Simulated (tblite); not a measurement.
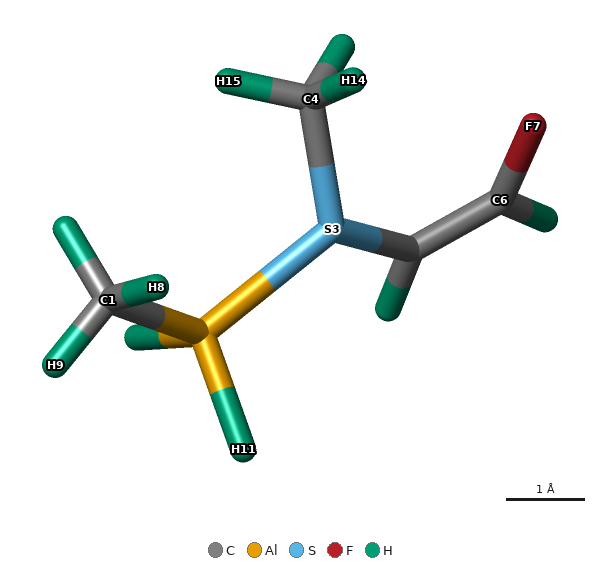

Fig. 1: The starting structure (stick view, seen at a tilt; atoms are numbered from 1 in the order of the input). Sticks mark near contacts.

## Geometry relaxation, with input and output: C4H10AlFS (part 1 of 4)

C4H10AlFS, computed with GFN2-xTB geometry optimisation, gas phase (tblite 0.8.0).

### The input
```
{"job": {"kind": "relax", "xc": "GFN2-xTB", "basis": "xTB"}, "charge": 0, "multiplicity": 1}
C      3.009400     0.084600    -0.163400
Al     1.380800    -1.043800     0.009100
S     -0.476900    -0.016000    -0.466500
C     -0.567800     1.688000    -0.052200
C     -1.934200    -0.926600    -0.226500
C     -3.155200    -0.516700    -0.579200
F     -3.315800     0.710600    -1.164100
H      2.969800     0.607000    -1.147600
H      3.875500    -0.575400    -0.089400
H      2.984300     0.803400     0.676700
H      1.595400    -2.286400    -1.002700
H      1.309200    -1.650600     1.477100
H     -1.535700     1.902500     0.480400
H     -0.560300     2.286800    -0.982300
H      0.285200     2.025600     0.567700
H     -1.857500    -1.914000     0.243600
H     -4.013400    -1.167000    -0.382200
```

The first line tells a small driver script what to run in tblite; the rest is the geometry in Å.

Command:
```bash
OMP_NUM_THREADS=1 python <driver script> task.json out
```

### Output
```
step      E/eV     max force
  0    -615.32774    4.496
  1    -615.78981    3.117
  2    -616.16866    1.402
  3    -616.30914    1.621
  4    -616.40518    0.727
  5    -616.45649    0.510
  6    -616.48711    0.369
  7    -616.51747    0.346
  8    -616.53492    0.310
  9    -616.54675    0.343
 10    -616.56181    0.341
 11    -616.58005    0.354
 12    -616.59612    0.400
 13    -616.60821    0.334
 14    -616.61820    0.257
 15    -616.62769    0.272
 16    -616.63624    0.277
 17    -616.64218    0.191
 18    -616.64627    0.152
 19    -616.65049    0.157
 20    -616.65685    0.311
 21    -616.66639    0.443
 22    -616.67699    0.424
 23    -616.68534    0.248
 24    -616.69143    0.218
 25    -616.69630    0.237
 26    -616.70189    0.260
 27    -616.70777    0.217
 28    -616.71233    0.135
 29    -616.71615    0.147
 30    -616.72148    0.257
 31    -616.72967    0.372
 32    -616.73966    0.360
 33    -616.74881    0.227
 34    -616.75700    0.267
 35    -616.76694    0.275
 36    -616.78037    0.397
 37    -616.79328    0.404
 38    -616.79966    0.292
 39    -616.80522    0.193
 40    -616.80873    0.162
 41    -616.81555    0.147
 42    -616.82326    0.176
 43    -616.83309    0.203
 44    -616.84118    0.216
 45    -616.84900    0.230
 46    -616.85897    0.230
 47    -616.87077    0.257
 48    -616.88035    0.212
 49    -616.88561    0.190
 50    -616.88821    0.199
 51    -616.89166    0.131
 52    -616.89582    0.131
 53    -616.89820    0.111
 54    -616.89927    0.077
 55    -616.89997    0.062
 56    -616.90083    0.070
 57    -616.90197    0.078
 58    -616.90317    0.081
 59    -616.90422    0.071
 60    -616.90514    0.074
 61    -616.90611    0.077
 62    -616.90727    0.087
 63    -616.90840    0.105
 64    -616.90930    0.087
 65    -616.91003    0.068
 66    -616.91072    0.061
 67    -616.91146    0.069
 68    -616.91235    0.109
 69    -616.91340    0.122
 70    -616.91454    0.098
 71    -616.91549    0.062
 72    -616.91606    0.044
 73    -616.91635    0.036
 74    -616.91655    0.040
 75    -616.91673    0.037
 76    -616.91691    0.033
 77    -616.91711    0.035
 78    -616.91730    0.037
 79    -616.91751    0.039
 80    -616.91775    0.042
 81    -616.91800    0.034
 82    -616.91824    0.036
 83    -616.91844    0.039
 84    -616.91863    0.034
 85    -616.91883    0.031
 86    -616.91905    0.033
 87    -616.91928    0.046
 88    -616.91954    0.045
 89    -616.91984    0.038
 90    -616.92019    0.043
 91    -616.92053    0.044
 92    -616.92085    0.044
 93    -616.92121    0.043
 94    -616.92179    0.059
 95    -616.92262    0.089
 96    -616.92373    0.105
 97    -616.92488    0.082
 98    -616.92605    0.070
 99    -616.92717    0.068
100    -616.92611    0.244
101    -616.92867    0.108
102    -616.92939    0.069
103    -616.93087    0.180
104    -616.93260    0.126
105    -616.93421    0.112
106    -616.93463    0.267
107    -616.93760    0.115
108    -616.93889    0.120
109    -616.92751    0.511
110    -616.94091    0.102
111    -616.94229    0.090
112    -616.93601    0.542
113    -616.94565    0.086
114    -616.94724    0.077
115    -616.94511    0.343
116    -616.94987    0.088
117    -616.95087    0.099
118    -616.95250    0.253
119    -616.95482    0.124
120    -616.95681    0.103
121    -616.96326    0.167
122    -616.96546    0.163
123    -616.96688    0.126
124    -616.96769    0.083
125    -616.96897    0.094
126    -616.96947    0.076
127    -616.96984    0.112
128    -616.97049    0.119
129    -616.97119    0.084
130    -616.97192    0.048
131    -616.97236    0.045
132    -616.97275    0.036
133    -616.97306    0.038
134    -616.97334    0.032
135    -616.97348    0.030
136    -616.97357    0.028
137    -616.97365    0.026
138    -616.97381    0.023
139    -616.97397    0.031
140    -616.97417    0.033
141    -616.97431    0.024
142    -616.97439    0.019
143    -616.97446    0.017
144    -616.97454    0.020
145    -616.97463    0.021
146    -616.97472    0.024
147    -616.97481    0.025
148    -616.97491    0.025
149    -616.97504    0.029
150    -616.97518    0.032
151    -616.97532    0.027
152    -616.97546    0.033
153    -616.97561    0.027
154    -616.97580    0.036
155    -616.97602    0.040
156    -616.97625    0.034
157    -616.97642    0.029
158    -616.97652    0.024
159    -616.97658    0.015
160    -616.97662    0.011
161    -616.97665    0.012
162    -616.97668    0.012
163    -616.97671    0.013
164    -616.97676    0.015
165    -616.97682    0.014
166    -616.97687    0.016
167    -616.97691    0.014
168    -616.97696    0.014
169    -616.97700    0.013
170    -616.97704    0.013
171    -616.97708    0.018
172    -616.97712    0.023
173    -616.97718    0.022
174    -616.97724    0.018
175    -616.97730    0.019
176    -616.97735    0.017
177    -616.97738    0.014
178    -616.97742    0.013
179    -616.97744    0.013
180    -616.97746    0.014
181    -616.97748    0.012
182    -616.97750    0.011
183    -616.97752    0.009
```

### Trajectory as extended XYZ (Å, eV, eV/Å), 47 of the 184 frames kept, from step=0 to step=183
```
17
Properties=species:S:1:pos:R:3:forces:R:3 step=0 energy=-615.32774
C     3.0094    0.0846   -0.1634   -1.4310   0.4520  -0.2880
Al    1.3808   -1.0438    0.0091    3.4690  -2.6890   0.9760
S    -0.4769   -0.0160   -0.4665   -0.0460  -0.6310  -1.1540
C    -0.5678    1.6880   -0.0522   -1.2560   2.2840   0.5310
C    -1.9342   -0.9266   -0.2265   -1.3660  -0.1760   0.4540
C    -3.1552   -0.5167   -0.5792    0.5710   0.2150  -0.0250
F    -3.3158    0.7106   -1.1641   -0.3620  -1.1560   0.5640
H     2.9698    0.6070   -1.1476    0.7090   0.0750   0.6510
H     3.8755   -0.5754   -0.0894   -0.1950   0.3760  -0.0760
H     2.9843    0.8034    0.6767    0.6320   0.0670  -0.4840
H     1.5954   -2.2864   -1.0027   -0.8530   0.4690  -0.0750
H     1.3092   -1.6506    1.4771   -0.6740   0.3310  -0.0910
H    -1.5357    1.9025    0.4804    0.9760  -0.1490  -0.3950
H    -0.5603    2.2868   -0.9823   -0.0640  -0.2750   0.3870
H     0.2852    2.0256    0.5677   -0.4400  -0.5310  -0.2400
H    -1.8575   -1.9140    0.2436    0.3270   0.5020  -0.3200
H    -4.0134   -1.1670   -0.3822    0.0040   0.8350  -0.4160
17
Properties=species:S:1:pos:R:3:forces:R:3 step=4 energy=-616.40518
C     2.9479    0.1106   -0.1712    0.2840   0.1640   0.0030
Al    1.6196   -1.2641    0.0875   -0.1850   0.0790   0.0420
S    -0.4514   -0.0410   -0.5510    0.2640   0.1120   0.0530
C    -0.6057    1.7529   -0.0481   -0.1040  -0.7010  -0.1640
C    -1.9543   -0.9155   -0.1855    0.4780   0.1030  -0.0320
C    -3.1503   -0.5223   -0.5714   -0.0810   0.0780   0.0650
F    -3.3629    0.6633   -1.1404   -0.1740   0.1790  -0.0670
H     3.0334    0.6362   -1.1172    0.0540   0.2340  -0.1510
H     3.8410   -0.5220   -0.1001    0.2770   0.0610  -0.0280
H     3.0422    0.8274    0.6410    0.1180   0.3140   0.0950
H     1.5112   -2.2735   -1.0296   -0.3200  -0.5100  -0.3740
H     1.2373   -1.6365    1.5007   -0.3520  -0.2520   0.5140
H    -1.5301    1.9116    0.4897   -0.0160  -0.0230  -0.0340
H    -0.5735    2.2972   -0.9804   -0.1180   0.1960  -0.0220
H     0.2574    1.9870    0.5618    0.0060  -0.0760   0.0540
H    -1.8257   -1.8997    0.2315    0.1610   0.0430   0.0380
H    -4.0429   -1.0995   -0.4187   -0.2910   0.0000   0.0070
17
Properties=species:S:1:pos:R:3:forces:R:3 step=8 energy=-616.53492
C     2.9787    0.1347   -0.1687   -0.0200  -0.0800   0.0390
Al    1.6261   -1.2894    0.1031   -0.0370  -0.0020   0.0060
S    -0.4117   -0.0478   -0.5606   -0.0790  -0.1320  -0.0670
C    -0.6134    1.7060   -0.0671    0.0060   0.1770   0.0280
C    -1.9289   -0.8969   -0.1970   -0.1270   0.0080  -0.1180
C    -3.1472   -0.5132   -0.5569    0.0840   0.0580  -0.0110
F    -3.3911    0.6701   -1.1379    0.0190   0.0210   0.0510
H     3.0501    0.6716   -1.1241   -0.0130  -0.0370   0.1510
H     3.8822   -0.4945   -0.1070    0.1380   0.2130  -0.0220
H     3.0712    0.8732    0.6400    0.0740  -0.0190  -0.1240
H     1.4459   -2.3375   -1.0695   -0.1640   0.0630   0.2560
H     1.1736   -1.6727    1.5642   -0.0870  -0.0580  -0.2000
H    -1.5291    1.8942    0.4800   -0.0650  -0.2530  -0.0330
H    -0.5960    2.3125   -0.9677   -0.0460  -0.0510  -0.0320
H     0.2383    1.9599    0.5564    0.0320  -0.0690   0.0050
H    -1.7917   -1.8792    0.2314    0.0810   0.1120  -0.0370
H    -4.0640   -1.0788   -0.4201    0.2050   0.0480   0.1080
17
Properties=species:S:1:pos:R:3:forces:R:3 step=12 energy=-616.59612
C     3.0013    0.1275   -0.1550    0.1010   0.0090   0.0220
Al    1.6118   -1.2940    0.1137    0.1470  -0.0070   0.0610
S    -0.4015   -0.0638   -0.5862    0.1500   0.3020  -0.2160
C    -0.6169    1.6961   -0.0761   -0.0320  -0.2580  -0.0440
C    -1.9197   -0.8855   -0.2332    0.2520   0.0360   0.0840
C    -3.1361   -0.4855   -0.5547   -0.0310   0.0010  -0.0200
F    -3.4020    0.6924   -1.1263    0.0250   0.1300  -0.0260
H     3.0478    0.6825   -1.0981   -0.1580  -0.0880  -0.1410
H     3.9541   -0.4235   -0.1166    0.0110  -0.0290   0.0090
H     3.1042    0.8991    0.6166   -0.0970  -0.0370   0.1640
H     1.3577   -2.3628   -1.0206   -0.0670   0.0950   0.1350
H     1.1083   -1.7135    1.5468   -0.0360   0.0470  -0.1360
H    -1.5463    1.8105    0.4649   -0.0170  -0.0440   0.0490
H    -0.6231    2.3103   -0.9693    0.0080   0.0000  -0.0070
H     0.2349    1.9272    0.5543   -0.0360   0.0630  -0.0110
H    -1.7519   -1.8437    0.2222   -0.0920  -0.1670  -0.0290
H    -4.0296   -1.0611   -0.3841   -0.1290  -0.0540   0.1050
17
Properties=species:S:1:pos:R:3:forces:R:3 step=16 energy=-616.63624
C     3.0286    0.1253   -0.1432   -0.0090   0.0110   0.0000
Al    1.6357   -1.2933    0.1297   -0.0390   0.0630  -0.0230
S    -0.3754   -0.0424   -0.6531   -0.0720  -0.2370  -0.1250
C    -0.6246    1.6702   -0.0849    0.0020   0.1280   0.0040
C    -1.8894   -0.8707   -0.2456   -0.0720  -0.0290  -0.0810
C    -3.1184   -0.4718   -0.5513    0.1340  -0.0110   0.0970
F    -3.3979    0.7143   -1.1157    0.0610  -0.1510   0.0720
H     3.0112    0.6636   -1.1023   -0.0780  -0.0810   0.0360
H     4.0021   -0.3855   -0.1211    0.0210  -0.0140  -0.0090
H     3.1022    0.9009    0.6316   -0.0630  -0.0470   0.0170
H     1.2927   -2.3551   -0.9611    0.0340  -0.0280  -0.0820
H     1.0619   -1.7248    1.5081   -0.0330   0.0790   0.1280
H    -1.5560    1.7478    0.4633    0.0450  -0.0020  -0.0130
H    -0.6399    2.3057   -0.9652   -0.0600   0.0600   0.0620
H     0.2208    1.9204    0.5490   -0.0500   0.0340   0.0120
H    -1.7452   -1.8439    0.2024    0.0300   0.0780  -0.1100
H    -4.0152   -1.0484   -0.3423    0.1470   0.1480   0.0130
17
Properties=species:S:1:pos:R:3:forces:R:3 step=20 energy=-616.65685
C     3.0400    0.1176   -0.1338   -0.0910  -0.1130   0.0290
Al    1.6287   -1.2826    0.1350   -0.0840  -0.1270   0.0400
S    -0.3705   -0.0537   -0.7122    0.1030   0.2930  -0.0070
C    -0.6269    1.6616   -0.0940   -0.0070  -0.0760  -0.0310
C    -1.8667   -0.8742   -0.2689    0.1040  -0.0530  -0.0210
C    -3.0933   -0.4621   -0.5330   -0.0580   0.0330  -0.0390
F    -3.3817    0.7113   -1.1016    0.0350   0.1770  -0.0500
H     2.9741    0.6383   -1.0987    0.0040   0.0190   0.0310
H     4.0284   -0.3665   -0.1255   -0.0640   0.0360  -0.0040
H     3.0869    0.8926    0.6430   -0.0010  -0.0060  -0.0430
H     1.2706   -2.3572   -0.9497    0.0680   0.0090  -0.0460
H     1.0317   -1.7075    1.5168   -0.0090   0.1330   0.0370
H    -1.5546    1.7131    0.4610   -0.0140  -0.0330  -0.0050
H    -0.6632    2.3210   -0.9539   -0.0250   0.0270  -0.0010
H     0.2070    1.9230    0.5498    0.0210  -0.0700  -0.0370
H    -1.7308   -1.8428    0.1729    0.1170  -0.1680   0.0220
H    -3.9866   -1.0199   -0.3088   -0.0980  -0.0840   0.1240
17
Properties=species:S:1:pos:R:3:forces:R:3 step=24 energy=-616.69143
C     3.0244    0.0740   -0.1121   -0.0210   0.0850  -0.0370
Al    1.5933   -1.2992    0.1526    0.0210   0.0460  -0.0160
S    -0.3526   -0.0204   -0.8192    0.0140  -0.0150   0.0870
C    -0.6351    1.6500   -0.1142   -0.0540   0.0630   0.0510
C    -1.8155   -0.8953   -0.3230   -0.0010   0.0990   0.0230
C    -3.0480   -0.4443   -0.5052    0.0070  -0.0880  -0.0760
F    -3.3343    0.7336   -1.0801    0.0610  -0.0610   0.1060
H     2.9077    0.5913   -1.0747   -0.0270   0.0280  -0.0450
H     4.0448   -0.3291   -0.1340   -0.0670  -0.1170   0.0300
H     3.0529    0.8667    0.6471   -0.0440  -0.0010   0.0380
H     1.2643   -2.3575   -0.9527   -0.0030  -0.0750   0.0340
H     0.9779   -1.6243    1.5524   -0.0910   0.0490  -0.0330
H    -1.5546    1.6481    0.4564   -0.0370  -0.0300   0.0140
H    -0.7131    2.3605   -0.9324    0.0340  -0.0500   0.0190
H     0.1920    1.9094    0.5415    0.0450  -0.0980  -0.1090
H    -1.6660   -1.8742    0.1138    0.1190   0.1450  -0.1120
H    -3.9450   -0.9772   -0.2179    0.0420   0.0200   0.0250
17
Properties=species:S:1:pos:R:3:forces:R:3 step=28 energy=-616.71233
C     3.0099    0.0661   -0.1081   -0.0640   0.0000  -0.0040
Al    1.5732   -1.2985    0.1586   -0.0170   0.0230  -0.0160
S    -0.3362    0.0021   -0.8575   -0.0320  -0.0620  -0.0430
C    -0.6503    1.6478   -0.1174    0.0710  -0.0790  -0.0310
C    -1.7795   -0.8846   -0.3504    0.0480  -0.0520  -0.0280
C    -3.0206   -0.4513   -0.5057    0.0570   0.0700   0.1000
F    -3.2983    0.7431   -1.0459   -0.1050   0.0280  -0.0020
H     2.8673    0.5761   -1.0718    0.0620   0.0490  -0.0080
H     4.0327   -0.3339   -0.1317   -0.1120  -0.0350  -0.0020
H     3.0253    0.8547    0.6565   -0.0010   0.0090  -0.0150
H     1.2574   -2.3781   -0.9397   -0.0170  -0.0260   0.1040
H     0.9207   -1.5653    1.5595   -0.0770   0.0220  -0.0850
H    -1.5648    1.6030    0.4594    0.0600   0.0700   0.0460
H    -0.7356    2.3725   -0.9184   -0.0410   0.0300  -0.0190
H     0.1989    1.8774    0.5141    0.0250   0.0630   0.0810
H    -1.5938   -1.8638    0.0563    0.0680  -0.0660  -0.0020
H    -3.9134   -0.9553   -0.1593    0.0740  -0.0440  -0.0780
17
Properties=species:S:1:pos:R:3:forces:R:3 step=32 energy=-616.73966
C     2.9631    0.0613   -0.1078   -0.0060   0.0460  -0.0290
Al    1.5331   -1.2833    0.1592   -0.1740  -0.0330   0.0200
S    -0.3203    0.0160   -0.9301    0.1780   0.2870  -0.1240
C    -0.6448    1.6314   -0.1276    0.0460   0.1600   0.0440
C    -1.7195   -0.8908   -0.3959   -0.0870  -0.0040  -0.0100
C    -2.9618   -0.4380   -0.4721   -0.0010  -0.0780  -0.0130
F    -3.2822    0.7579   -0.9925    0.0680  -0.0470   0.0670
H     2.8344    0.5730   -1.0717    0.0710   0.0910   0.0000
H     3.9721   -0.3625   -0.1275    0.0370  -0.0240   0.0040
H     2.9830    0.8392    0.6657    0.0330   0.0560  -0.0270
H     1.2443   -2.4162   -0.8756   -0.0420  -0.0810   0.0150
H     0.8119   -1.4729    1.5298   -0.0940  -0.0020   0.0260
H    -1.5457    1.5684    0.4785    0.1990  -0.0220  -0.0540
H    -0.7765    2.3898   -0.8999    0.0700  -0.1360   0.1130
H     0.2147    1.8592    0.5012   -0.0860   0.0280  -0.0900
H    -1.4749   -1.8729   -0.0271   -0.1510  -0.0840   0.0330
H    -3.8380   -0.9475   -0.1081   -0.0620  -0.1580   0.0240
```

Time and hardware: the GFN2-xTB geometry optimisation behind this (17 atoms in its input) needed 1.4 s on one thread of Arm Neoverse V1, with a peak memory of 0.18 GiB. The host was shared, so the time is rough.
